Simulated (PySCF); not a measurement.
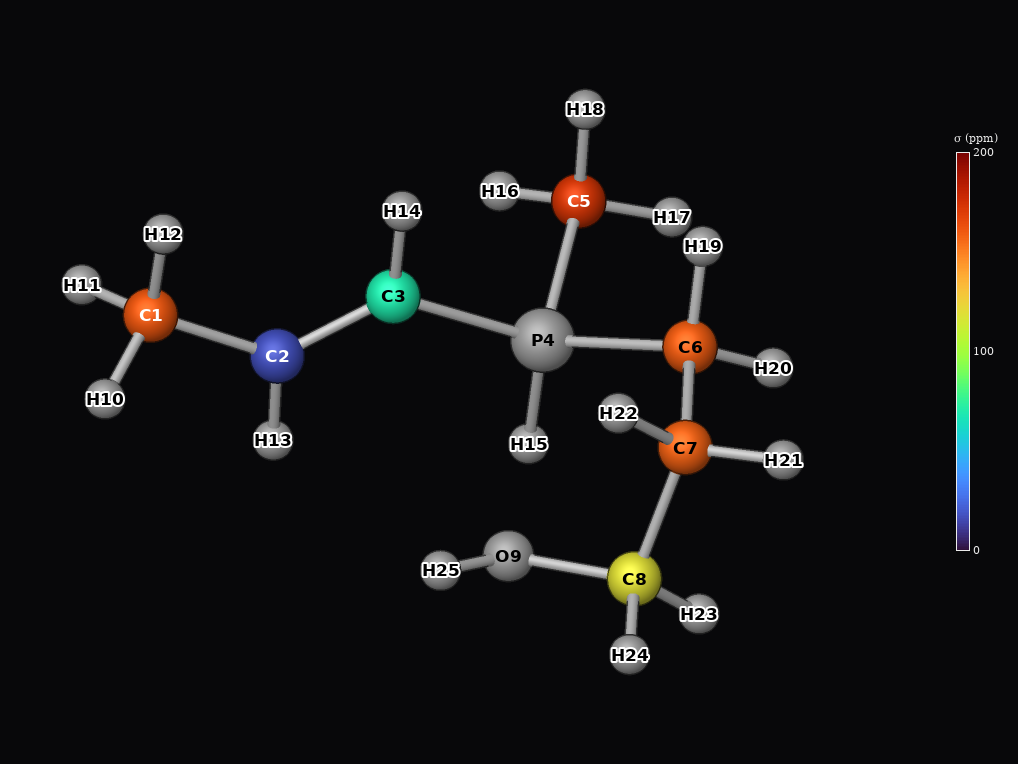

Atoms are coloured by their isotropic NMR shieldings (C only, the others grey). The species has charge +1 and is a spin singlet. Computed geometry: GFN2-xTB optimisation. No frequency run is at hand to confirm it as a minimum. Level of theory: GIAO PBE0/pcSseg-1 NMR shielding, non-relativistic, gas phase (PySCF 2.14.0).

Give the isotropic NMR shieldings of the C atoms atom by atom.

```csv
atom,σ (ppm)
C1,160.9
C2,17.6
C3,70.3
C5,171.9
C6,158.9
C7,157.2
C8,119.4
```

The geometry is semi-empirical. Around P such bond lengths and angles can be off by a tenth of an ångström or more and by several degrees, and values that hang on the shape move with them.

Cost: the PBE0/pcSseg-1 NMR shielding run behind this (25 atoms in its input) took 2.3 min of wall time on one thread (processor not recorded).
